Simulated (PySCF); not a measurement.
## Electronic structure of C$_{4}$H$_{6}$F$_{4}$Si in real space

```csv
atom,x (Å),y (Å),z (Å)
C,-2.5043,-0.3977,0.7700
Si,-1.5314,0.4556,-0.6136
C,0.2661,-0.1731,-0.4698
F,0.3943,-1.4927,-0.6881
C,1.3484,0.5366,-0.1743
C,2.7242,-0.0457,-0.0643
F,3.1394,-0.6386,-1.1960
F,3.6336,0.9014,0.2201
F,2.8272,-0.9690,0.9079
H,-2.4352,-1.4798,0.6856
H,-2.1278,-0.1197,1.7518
H,-3.5560,-0.1300,0.7306
H,-1.4663,1.9098,-0.4603
H,-1.9943,0.0569,-1.9433
H,1.2778,1.5942,0.0047
```

Geometry: GFN2-xTB.

These are results of PySCF, CAM-B3LYP/def2-SVPD, SCF density, gas phase, not measurements.

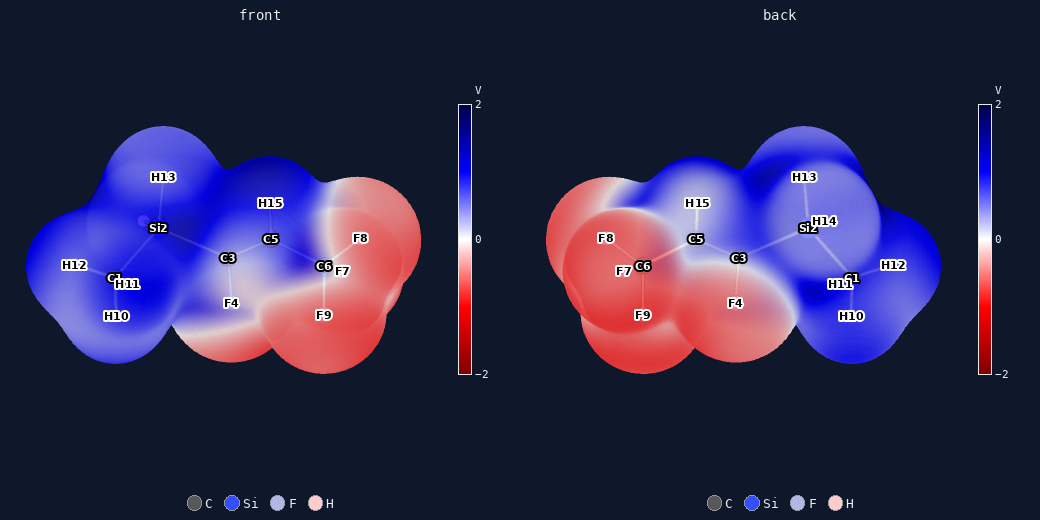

Figure 1. The molecular electrostatic potential painted on the density surface at 0.002 e/bohr³, seen from the front and from behind; red is negative and blue positive.

Question: Where is the surface potential most negative and most positive?

Answer: The most negative region (about −0.8 V) lies over F4, F7 and F9, the most positive (about +1.7 V) over Si2.

Question: How polar is the molecule by this calculation?

Answer: Its dipole moment is 4.12 D.

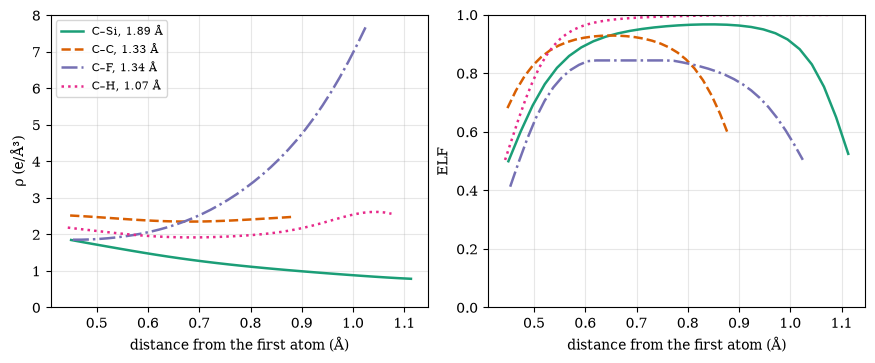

Figure 2. Total electron density and electron localisation function along straight lines between neighbouring atoms. The curves leave out the atomic cores.

Question: What kind of bonding do the profiles show?

Answer: C–Si (1.89 Å): ρ at the midpoint is about 0.94 e/Å³; the ELF peaks at about 0.95 between the atoms: a shared electron pair.
C–C (1.33 Å): ρ is about 2.4 e/Å³ halfway; the ELF peaks at about 0.95 between the atoms: a multiple bond.
C–F (1.34 Å): the density is about 2.4 e/Å³ at the midpoint; the ELF peaks at about 0.85 between the atoms; a polar covalent bond.
C–H (1.07 Å): ρ at the midpoint is about 2 e/Å³; the ELF climbs to about 1 towards the hydrogen, as it does in any bond to H (a covalent bond by its length).

Run time: the TDDFT CAM-B3LYP/def2-SVPD run behind this (15 atoms in its input) took 1.7 min of wall time on one thread of Arm Neoverse V1, with a peak memory of 1.1 GiB. The host was shared with other jobs, which can slow a run.
